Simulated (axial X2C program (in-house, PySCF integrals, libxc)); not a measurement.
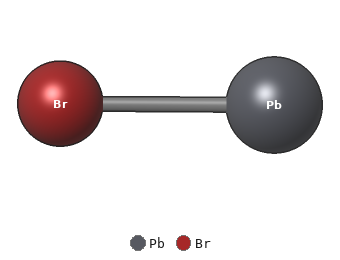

**Figure 1.** The molecule at the reference distance of 2.630 Å.

## Relativistic diatomic calculation, with input and output: PbBr

PbBr, single determinant with Ω = 3/2 (not the lowest found). Computed at this level: PBE0, two-component X2C with atomic mean-field Coulomb and Gaunt terms, Pb dyall-cv3z, Br dyall-cv3z (cores contracted) (axial X2C program (in-house, PySCF integrals, libxc)).

## Log
```
two-component X2C + atomic mean field  PBE0
basis functions 264  fitting functions 1435  grid points 5802
iter        total energy     max residual
   1     -23496.812820161     1.34e+01
   2     -23497.237710132     8.19e-02
   3     -23497.238877567     5.49e-02
   4     -23497.239177360     1.58e-02
   5     -23497.239207162     3.01e-03
   6     -23497.239217541     3.72e-03
   7     -23497.239219581     2.99e-04
   8     -23497.239219648     1.46e-04
   9     -23497.239219659     4.30e-05
  10     -23497.239219659     4.55e-06
converged
one-electron -33330.64374698  Coulomb 9764.77556276  exact exchange -120.03567071  xc functional -367.61608708  nuclear repulsion 577.46714652  atomic mean-field constant -21.18642416
```

## The points of the curve

| R (Å) | E (hartree) | dipole (D; origin at the first atom, positive when the second is positive) | highest filled (eV) | lowest empty (eV) |
| --- | --- | --- | --- | --- |
| 2.472 | −23497.236658 | −2.10 | −4.25 | −3.63 |
| 2.551 | −23497.239224 | −2.57 | −4.35 | −3.76 |
| 2.630 | −23497.239220 | −3.02 | −4.46 | −3.88 |
| 2.722 | −23497.236873 | −3.53 | −4.57 | −4.02 |
| 2.814 | −23497.232756 | −4.02 | −4.69 | −4.15 |

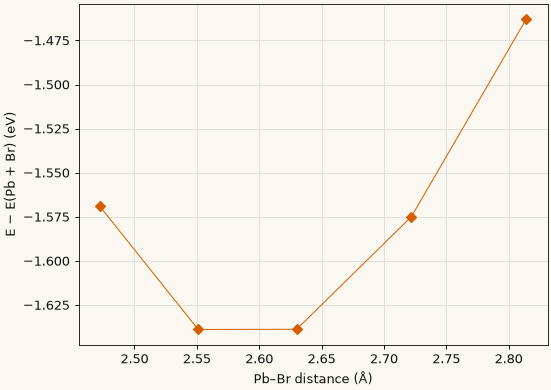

**Figure 2.** Energy at 5 bond lengths, for one set of occupations held fixed; the line joins the points. A polynomial of degree 3 through 5 points gives rₑ = 2.590 Å, ωₑ = 213.8 cm⁻¹ and Bₑ = 0.04394 cm⁻¹. The minimum lies 1.65 eV below Pb + Br, each computed as one determinant at the same level.

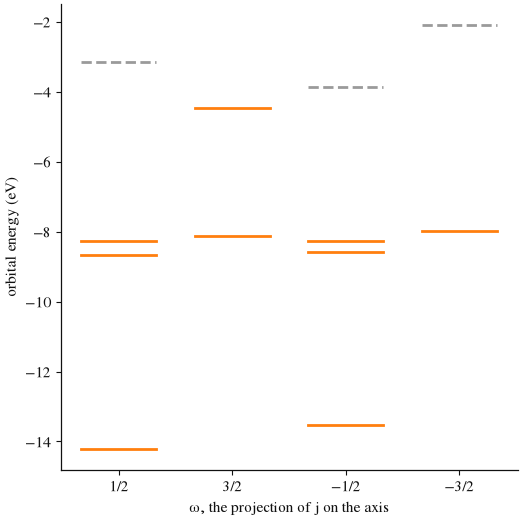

**Figure 3.** Orbital energies near the frontier at 2.63 Å, filled (solid) and empty (dashed). The highest filled spinor (3/2; 91 % Pb p, 7 % Br p) lies at −4.46 eV, the lowest empty one (−1/2; 85 % Pb p, 11 % Br p) at −3.88 eV.

## Input file
```
{"zs": [82, 35], "q": 0, "bas": ["dyall-cv3z", "dyall-cv3z"], "levels": ["PBE0", "HF", "M06"], "cc": true, "r0": 2.58, "thr": -1.0, "nmax": 90, "npts": 10, "nst": 2, "ntry": 6}
```

The line is the task of a batch: nuclear charges, charge, bases, the levels to run, a first guess of the distance and further settings. This report covers PBE0 with spin-orbit coupling. The log is that of the reference distance 2.63 Å.

Launched within a batch (the task file carries these settings):
```bash
python <driver script> task.json out
```

## Results in brief

```
                 quantity                                                                 value
                  outcome                                                             converged
           bond length rₑ                                                               2.590 Å
                       ωₑ                                                            213.8 cm⁻¹
    energy at the minimum                                                  −23497.23950 hartree
depth below the fragments                                                               1.65 eV
                 hardware  1 thread of Arm Neoverse V2, 24 GiB of memory available, shared host
                wall time                                                                  13 s
              peak memory                                                              0.83 GiB
```

## Remarks

Limits: 5 of the 10 points asked for were kept.
